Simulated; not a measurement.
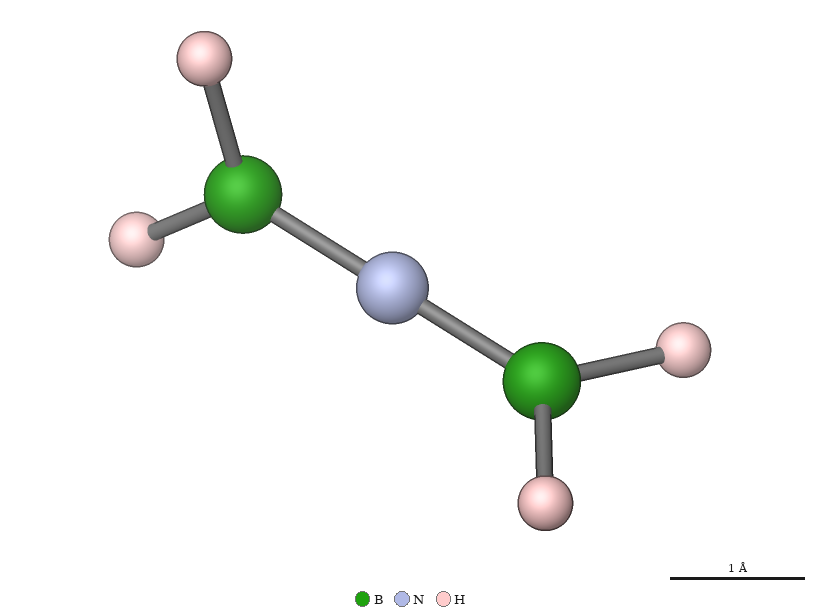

Ball-and-stick drawing of a structure. Every bond is drawn as one stick, whatever its order.

The species has charge −1 and is a spin singlet. The geometry was computed by an optimisation with PBE0-D4/def2-TZVPD. No frequency run is at hand to confirm it as a minimum.

**What is the molecular formula?**

B₂H₄N⁻, 7 atoms: 2 boron, 4 hydrogen and 1 nitrogen.

**Name some functional groups or characteristic bonds that it holds.**

Among them: B–H bond.

**Count the bonded pairs by element.**

4 B–H, 2 B–N.

**What is the point group of this geometry?**

D2d.

**Write the SMILES.**

B[N-]B

The PBE-D4/def2-TZVPPD run behind this (7 atoms in its input) needed 1.3 s of wall time on 2 threads of Arm Neoverse V2. The host was shared with other jobs. The program was a development build.
